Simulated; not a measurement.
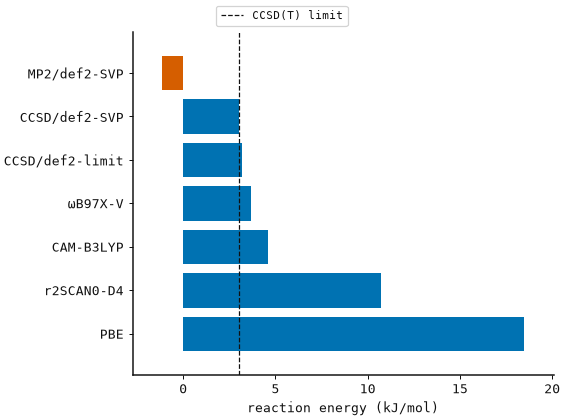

Electronic reaction energy of B₂SiNH₇ (BB(N)[SiH3]) + CH₄FNS (NC(F)S) → CH₆FNSSi (NC(F)([SiH3])S) + B₂NH₅ (BBN) (SMILES in brackets) at several levels (functionals in def2-TZVPP unless a basis is named), isolated molecules at PBE0-D4 triple-zeta geometries, minima by their frequencies, no zero-point or thermal terms. The line is frozen-core CCSD(T) at the basis limit (MP2 extrapolated from triple and quadruple zeta, plus CCSD(T) less MP2 in a smaller set). No dispersion term is added to CAM-B3LYP and PBE. The distance of MP2/def2-SVP and CCSD/def2-SVP to the limit includes basis error.

What range do the values span, the line included?

Answer. From −1.2 kJ/mol (MP2/def2-SVP) to 18.5 kJ/mol (PBE).

Give the values.

Answer.
```
          level  kJ/mol  less CCSD(T) limit
   MP2/def2-SVP    −1.2                −4.2
  CCSD/def2-SVP     3.0                 0.0
CCSD/def2-limit     3.2                 0.1
        ωB97X-V     3.7                 0.6
      CAM-B3LYP     4.6                 1.5
     r2SCAN0-D4    10.7                 7.7
            PBE    18.5                15.5
  CCSD(T) limit     3.0                 0.0
```
